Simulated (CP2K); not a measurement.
# SOF2 (thionyl fluoride): B3LYP/6-31G(d) (spherical functions)

Aim: the vertical ionisation energy of SOF2 (thionyl fluoride) at B3LYP/6-31G* (spherical functions), from 2 runs. 

The calculation is run with CP2K 2026.2.

## 1. Starting point

SOF2 has 4 atoms, charge 0, and is taken as a singlet. As SMILES, `O=S(F)F`. The shape is that of a PBE0-D4/def2-TZVP optimisation.

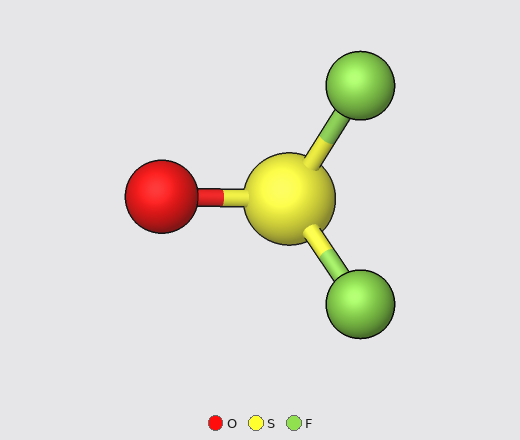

Viewed from a chosen angle; oxygen red, sulfur yellow, fluorine green.

## 2. A single-point energy at B3LYP/6-31G(d) (spherical functions)

Input file qs.inp:

```
&GLOBAL
 PROJECT_NAME qs
 RUN_TYPE ENERGY
 PRINT_LEVEL MEDIUM
&END GLOBAL

&FORCE_EVAL
 METHOD Quickstep
 &DFT
  BASIS_SET_FILE_NAME ./6_31gs.basis
  POTENTIAL_FILE_NAME POTENTIAL
  # Quickstep
  &QS
   METHOD GAPW
   EPS_DEFAULT 1.0E-10
  &END QS
  &MGRID
   CUTOFF 280
   REL_CUTOFF 50
   NGRIDS 4
  &END MGRID
  # cluster boundary conditions
  &POISSON
   PERIODIC NONE
   POISSON_SOLVER MULTIPOLE
  &END POISSON
  # self-consistent field
  &SCF
   SCF_GUESS ATOMIC
   EPS_SCF 1.0E-07
   MAX_SCF 80
   ADDED_MOS 3
   &DIAGONALIZATION
    ALGORITHM STANDARD
   &END DIAGONALIZATION
   &MIXING
    METHOD DIRECT_P_MIXING
    ALPHA 0.4
   &END MIXING
  &END SCF
  &XC
   &XC_FUNCTIONAL
    &HYB_GGA_XC_B3LYP
    &END HYB_GGA_XC_B3LYP
   &END XC_FUNCTIONAL
   &HF
    FRACTION 0.2
    &SCREENING
     EPS_SCHWARZ 1.0E-10
    &END SCREENING
    &MEMORY
     MAX_MEMORY 1050
    &END MEMORY
   &END HF
  &END XC
  &PRINT
   &MOMENTS
    PERIODIC F
    REFERENCE COM
    MAX_MOMENT 1
   &END MOMENTS
   &MO ON
    ENERGIES T
    OCCUPATION_NUMBERS T
    NDIGITS 6
    &EACH
     QS_SCF 0
    &END EACH
    ADD_LAST NUMERIC
   &END MO
   &LOWDIN ON
   &END LOWDIN
   &HIRSHFELD OFF
   &END HIRSHFELD
  &END PRINT
 &END DFT
 &SUBSYS
  # vacuum box
  &CELL
   ABC 9.1 8.2 9.3
   PERIODIC NONE
  &END CELL
  &COORD
   O      5.578400     3.986800     3.509550
   S      4.494700     3.494000     4.281650
   F      3.521600     4.724400     4.527750
   F      4.989300     3.475600     5.790450
  &END COORD
  &KIND O
   BASIS_SET 6-31Gs
   POTENTIAL ALL
   LEBEDEV_GRID 194
   RADIAL_GRID 100
  &END KIND
  &KIND S
   BASIS_SET 6-31Gs
   POTENTIAL ALL
   LEBEDEV_GRID 194
   RADIAL_GRID 100
  &END KIND
  &KIND F
   BASIS_SET 6-31Gs
   POTENTIAL ALL
   LEBEDEV_GRID 194
   RADIAL_GRID 100
  &END KIND
 &END SUBSYS
&END FORCE_EVAL
```

On the command line:

```
$ OMP_NUM_THREADS=1 cp2k.psmp -i qs.inp > qs.out 2>&1
```

What it wrote:

```text
CP2K| version string:                                       CP2K version 2026.2
[...]
 GLOBAL| Method name                                                        CP2K
[...]
 GLOBAL| Run type                                                         ENERGY
[...]
 DFT| Spin restricted Kohn-Sham (RKS) calculation                            RKS
 DFT| Multiplicity                                                             1
[...]
 DFT| Charge                                                                   0
[...]
 FUNCTIONAL| HYB_GGA_XC_B3LYP:
[...]
 QS| Method:                                                                GAPW
[...]
 QS| Density cutoff [a.u.]:                                                140.0
[...]
 QS| Relative density cutoff [a.u.]:                                        25.0
[...]
                             - Atoms:                                          4
[...]
                             - Spherical basis functions:                     60
[...]
 Number of electrons:                                                         42
[...]
     1 P_Mix/Diag. 0.40E+00    2.7     0.40077823      -673.8243135077 -6.74E+02
[...]
    15 DIIS/Diag.  0.11E-06    1.0     0.00000005      -673.0365804643 -2.27E-13
  *** SCF run converged in    15 steps ***
[...]
  Overlap energy of the core charge distribution:               0.00000183903925
  Self energy of the core charge distribution:               -453.98039172630496
  Core Hamiltonian energy:                                   -243.69009465806283
  Hartree energy:                                              62.97254992440308
  Exchange-correlation energy:                                -11.02073711281793
  Hartree-Fock Exchange energy:                               -10.68591775210278
[...]
                     Mulliken Population Analysis
 #  Atom  Element  Kind  Atomic population                           Net charge
       1     O        1          8.450467                             -0.450467
       2     S        2         14.888214                              1.111786
       3     F        3          9.330513                             -0.330513
       4     F        3          9.330806                             -0.330806
 # Total charge                             42.000000                 -0.000000
[...]
  Dipole moment [Debye]
    X= -0.1178212E+01 Y= -0.1262166E+01 Z=  0.1110414E+00  Total=      1.7301952
 ENERGY| Total FORCE_EVAL ( QS ) energy [hartree]           -673.036580464304620
[...]
```

Run time: 18 s. Hardware: 1 thread of Intel Xeon 6975P-C (Granite Rapids), shared host; peak memory 0.51 GiB.

## 3. The doublet cation

Input file molecule.xyz:

```xyz
4

O      0.932400     0.066600    -1.017800
S     -0.151300    -0.426200    -0.245700
F     -1.124400     0.804200     0.000400
F      0.343300    -0.444600     1.263100
```

Input file job.inp:

```
&FORCE_EVAL
  METHOD QUICKSTEP
  &DFT
    BASIS_SET_FILE_NAME ./6_31gs.basis
    POTENTIAL_FILE_NAME POTENTIAL
    CHARGE 1
    MULTIPLICITY 2
    SPIN_POLARIZED T
    &QS
      METHOD GAPW
      EPS_DEFAULT 1.0E-10
    &END QS
    &MGRID
      CUTOFF 280
      REL_CUTOFF 50
      NGRIDS 4
    &END MGRID
    # cluster boundary conditions
    &POISSON
      PERIODIC NONE
      POISSON_SOLVER MULTIPOLE
    &END POISSON
    &SCF
      SCF_GUESS ATOMIC
      EPS_SCF 1.0E-06
      MAX_SCF 50
      &OT ON
        MINIMIZER CG
        PRECONDITIONER FULL_ALL
      &END OT
      &OUTER_SCF
        EPS_SCF 1.0E-06
        MAX_SCF 5
      &END OUTER_SCF
    &END SCF
    &XC
      &XC_FUNCTIONAL
        &HYB_GGA_XC_B3LYP
        &END HYB_GGA_XC_B3LYP
      &END XC_FUNCTIONAL
      &HF
        FRACTION 0.2
        &SCREENING
          EPS_SCHWARZ 1.0E-10
          SCREEN_ON_INITIAL_P F
        &END SCREENING
        &INTERACTION_POTENTIAL
          POTENTIAL_TYPE COULOMB
        &END INTERACTION_POTENTIAL
        &MEMORY
          MAX_MEMORY 1050
        &END MEMORY
      &END HF
    &END XC
    &PRINT
      &MOMENTS
        PERIODIC F
        REFERENCE COM
        MAX_MOMENT 1
      &END MOMENTS
      &MO_CUBES
        NLUMO 3
        NHOMO -1
        WRITE_CUBE F
      &END MO_CUBES
      &LOWDIN ON
      &END LOWDIN
      &HIRSHFELD OFF
      &END HIRSHFELD
    &END PRINT
  &END DFT
  &SUBSYS
    # box in angstrom
    &CELL
      ABC [angstrom] 9.1 8.2 9.3
      PERIODIC NONE
    &END CELL
    &TOPOLOGY
      COORD_FILE_NAME molecule.xyz
      COORD_FILE_FORMAT XYZ
      &CENTER_COORDINATES
      &END CENTER_COORDINATES
    &END TOPOLOGY
    &KIND O
      BASIS_SET 6-31Gs
      POTENTIAL ALL
      LEBEDEV_GRID 194
      RADIAL_GRID 100
    &END KIND
    &KIND S
      BASIS_SET 6-31Gs
      POTENTIAL ALL
      LEBEDEV_GRID 194
      RADIAL_GRID 100
    &END KIND
    &KIND F
      BASIS_SET 6-31Gs
      POTENTIAL ALL
      LEBEDEV_GRID 194
      RADIAL_GRID 100
    &END KIND
  &END SUBSYS
&END FORCE_EVAL

&GLOBAL
  PROJECT_NAME job
  RUN_TYPE ENERGY
  PRINT_LEVEL MEDIUM
&END GLOBAL
```

On the command line:

```
$ OMP_NUM_THREADS=1 cp2k.psmp -i job.inp -o job.out
```

What it wrote:

```text
CP2K| version string:                                       CP2K version 2026.2
[...]
 GLOBAL| Method name                                                        CP2K
[...]
 GLOBAL| Run type                                                         ENERGY
[...]
 DFT| Spin unrestricted (spin-polarized) Kohn-Sham calculation               UKS
 DFT| Multiplicity                                                             2
[...]
 DFT| Charge                                                                   1
[...]
 FUNCTIONAL| HYB_GGA_XC_B3LYP:
[...]
 QS| Method:                                                                GAPW
[...]
 QS| Density cutoff [a.u.]:                                                140.0
[...]
 QS| Relative density cutoff [a.u.]:                                        25.0
[...]
                             - Atoms:                                          4
[...]
                             - Spherical basis functions:                     60
[...]
 Number of electrons:                                                         21
[...]
     1 OT CG       0.15E+00    3.6     0.22978322      -647.7625275344 -6.48E+02
[...]
    13 OT CG       0.17E+00    1.7     0.00000090      -672.5895887044 -4.96E-10
  *** SCF run converged in    13 steps ***
[...]
  Overlap energy of the core charge distribution:               0.00000183903925
  Self energy of the core charge distribution:               -453.98039172630496
  Core Hamiltonian energy:                                   -244.39699882283344
  Hartree energy:                                              63.70859118999100
  Exchange-correlation energy:                                -10.69249228526812
  Hartree-Fock Exchange energy:                               -10.59595444426232
[...]
                     Mulliken Population Analysis
 #  Atom  Element  Kind  Atomic population (alpha,beta) Net charge  Spin moment
       1     O        1         4.341800     3.753685    -0.095486     0.588115
       2     S        2         7.371170     7.173951     1.454880     0.197219
       3     F        3         4.643491     4.536447    -0.179938     0.107044
       4     F        3         4.643539     4.535917    -0.179456     0.107622
 # Total charge and spin       21.000000    20.000000     1.000000     1.000000
[...]
  Dipole moment [Debye]
    X= -0.5546686E+00 Y= -0.1716978E+01 Z= -0.1065554E+01  Total=      2.0954896
[...]
 HOMO - LUMO gap [eV] :    3.734402
 ENERGY| Total FORCE_EVAL ( QS ) energy [hartree]           -672.589588704427229
[...]
```

Run time: 2.7 min. Hardware: 1 thread of Intel Xeon 6975P-C (Granite Rapids), shared host; peak memory 0.61 GiB.

## 4. Results

At B3LYP/6-31G* (spherical functions):

| quantity | value |
| --- | --- |
| singlet SOF2: total energy | -673.03658 Eh |
| singlet SOF2: dipole moment | 1.73 D |
| singlet SOF2: HOMO energy | -9.00 eV |
| singlet SOF2: LUMO energy | -0.92 eV |
| singlet SOF2: HOMO–LUMO gap | 8.08 eV |
| doublet cation: total energy | -672.58959 Eh |
| doublet cation: HOMO energy (highest over α and β) | -18.84 eV |
| doublet cation: LUMO energy (lowest over α and β) | -15.32 eV |
| doublet cation: ⟨S²⟩ | 0.759 |
| vertical ionisation energy (to the doublet cation) | 12.163 eV |

Removing an electron at fixed nuclei costs 12.16 eV (1174 kJ/mol). The negative HOMO energy of the first species, 9.00 eV, lies 3.16 eV below that difference. Mulliken charges (doublet cation) run from -0.18 on F3 to +1.45 on S2; they depend strongly on the basis.
